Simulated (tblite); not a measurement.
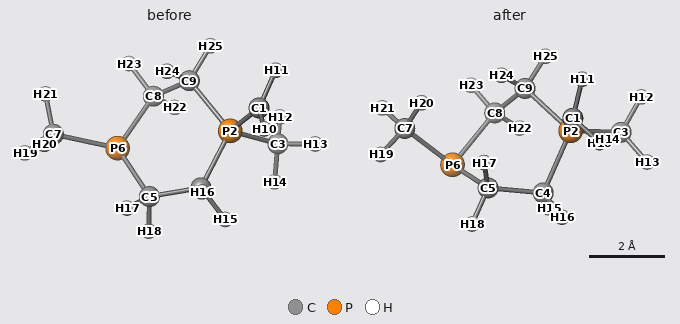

The structure of C7H16P2 before (left) and after (right) a relaxation, at one scale.

Style: ball-and-stick. Shown at a tilt.

The calculation used tblite 0.8.0, GFN2-xTB geometry optimisation, gas phase. 

### Describe what moved and what it gained.

The largest move after the best rigid fit is that of H20, 1.51 Å. Largest moves by element: H 1.51 Å, C 0.91 Å, P 0.54 Å. Near-neighbour distances that change, for instance: P2–P6 3.190 → 3.559 Å, P2–C3 1.789 → 1.880 Å, C1–P2 1.634 → 1.703 Å, C5–P6 1.800 → 1.863 Å. Among the angles between lasting bonds that change: C1–P2–C3 105.7° → 131.1°, C5–P6–C8 118.7° → 99.2°, C5–P6–C7 116.9° → 98.1°. Groups turn about C4–C5 by about 85°, P2–C3 by about 55°. After 183 geometry steps the energy has fallen by 343.2 kJ/mol.
